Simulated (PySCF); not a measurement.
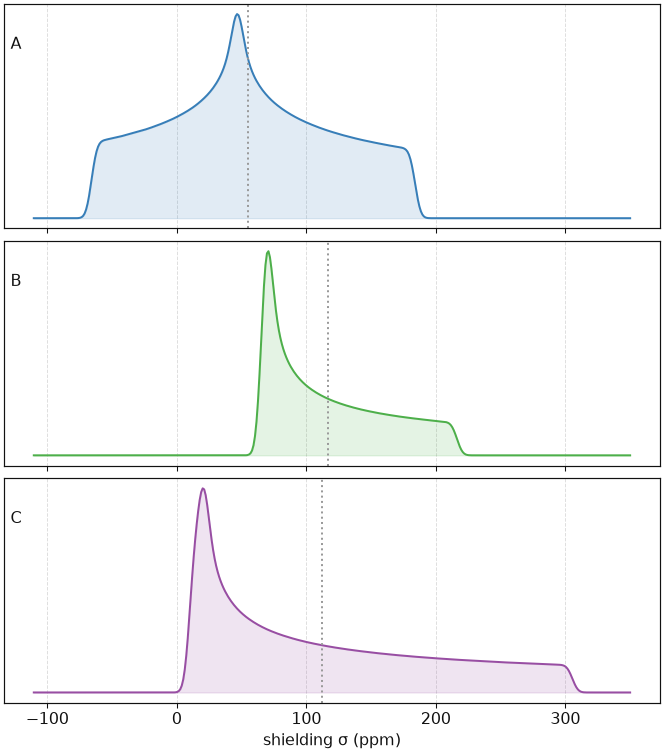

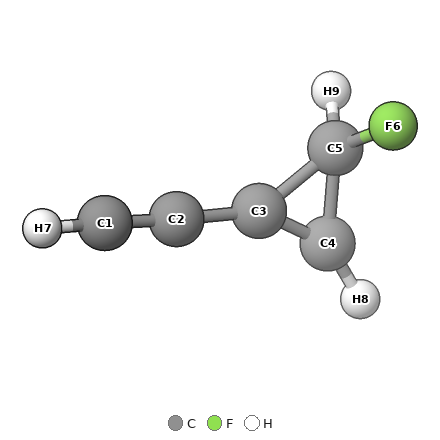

Static powder patterns (¹³C) from GIAO shielding tensors of C₅H₃F, SMILES C#CC1=C[C@@H]1F, PBE0/pcSseg-1, PySCF, at a GFN2-xTB geometry (no frequency check); absolute shielding, one fixed geometry of the isolated molecule without any motion, no dipolar terms. The dotted line is the isotropic value; skew is 3(σiso − σ22)/span.

The panels belong to C2, C4 and C5. Which is which?

panel A: C4, σ11, σ22, σ33 = −66, 47, 184 ppm, isotropic 55, span 250 ppm, skew 0.10; panel B: C5, σ11, σ22, σ33 = 65, 70, 216 ppm, isotropic 117, span 151 ppm, skew 0.93; panel C: C2, σ11, σ22, σ33 = 10, 21, 305 ppm, isotropic 112, span 296 ppm, skew 0.93.

Known limits of this run: the tight-binding geometry is rougher than a DFT one and adds to the error.

The PBE0/pcSseg-1 NMR shielding run behind this (9 atoms in its input) took 7.6 s of wall time on one thread of Intel Xeon Platinum 8488C, with a peak memory of 0.52 GiB. The host was shared, so the time is rough.
